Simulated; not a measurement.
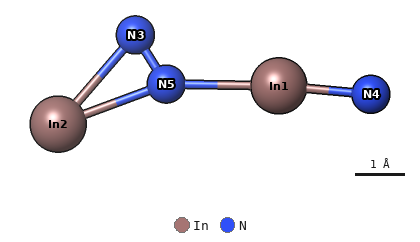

The input geometry (ball-and-stick view, seen on its broad side; atoms are numbered from 1 in the order of the input). Sticks mark near contacts. Bond lengths as drawn: In–N 1.90 to 2.41 Å and N–N 1.20 Å.

In2N3 (charge −1): single-point calculation

In2N3, charge −1, set up with RKS B2PLYP/def2-TZVPD.

The geometry comes from this level: PBE0-D4/def2-SVPD.

### Input
```yaml
crystal:
  periodic: [false, false, false]
  atoms:
    - {symbol: In, position_ang: [-1.547659, 0.298593, -0.143606]}
    - {symbol: In, position_ang: [2.869500, -0.916217, -0.509150]}
    - {symbol: N, position_ang: [1.358807, 0.155356, 1.035205]}
    - {symbol: N, position_ang: [-3.398020, 0.602045, -0.451604]}
    - {symbol: N, position_ang: [0.717371, -0.139777, 0.069165]}
basis:
  gaussian: {orbitals: def2-TZVPD}
total_charge: -1
hamiltonian: {xc: {name: B2PLYP}, dispersion: d4}
scf: {lower_state_search: full}
output: {forces: true}
```

Run on 4 threads of Arm Neoverse V1, 23 GiB of memory available, shared host.

Launch command:
```bash
dft run in.yaml --threads 4 --pin off --events-out ev --progress --plain --max-ram 4787MiB
```

### Log
```
Error: invalid value for `hamiltonian.dispersion`: no damping is tabulated for this functional; type it, or the functional that lends it
```

### Outcome

| quantity | value |
| --- | --- |
| outcome | refused by the program |

This input holds a deliberate fault: damping. The program refused the input: “invalid value for `hamiltonian.dispersion`: no damping is tabulated for this functional; type it, or the functional that lends it”

The run behind this (5 atoms in its input) lasted 0.05 s of wall time on 4 threads of Arm Neoverse V1. The machine was shared with other jobs. The program was a development build.
